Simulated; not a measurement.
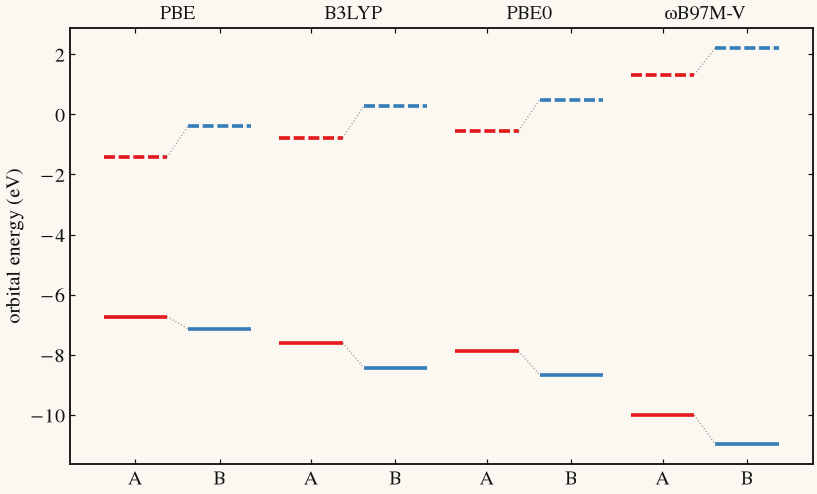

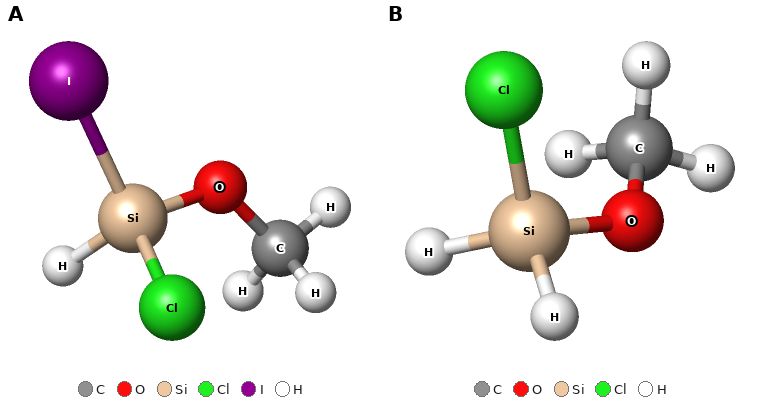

One change: A, CH₄ClIOSi (SMILES CO[Si@@H](Cl)I), becomes B, CH₅ClOSi (SMILES CO[SiH2]Cl). I on Si is replaced by H. HOMO (solid) and LUMO (dashed) computed in def2-TZVPP at PBE0-D4/def2-TZVP geometries, both minima by their frequencies, gas phase. Empty levels above zero depend strongly on the basis.

### What does the change do to HOMO and LUMO?

PBE: the HOMO falls by 0.41 eV, the LUMO rises by 1.03 eV, and the separation goes from 5.30 to 6.74 eV. B3LYP: the HOMO falls by 0.82 eV, the LUMO rises by 1.06 eV, and the separation goes from 6.83 to 8.71 eV. PBE0: the HOMO falls by 0.78 eV, the LUMO rises by 1.04 eV, and the separation goes from 7.33 to 9.15 eV. ωB97M-V: the HOMO falls by 0.97 eV, the LUMO rises by 0.90 eV, and the separation goes from 11.32 to 13.20 eV.

### Do the functionals agree on the effect?

They agree on the direction for both levels; the HOMO shift lies between −0.97 and −0.41 eV and the LUMO shift between 0.90 and 1.06 eV, while the separations themselves differ by up to 6.5 eV between functionals.

Note: core potentials past krypton; spin-orbit coupling is left out, and with I it can shift these values; one conformer of each flexible molecule.
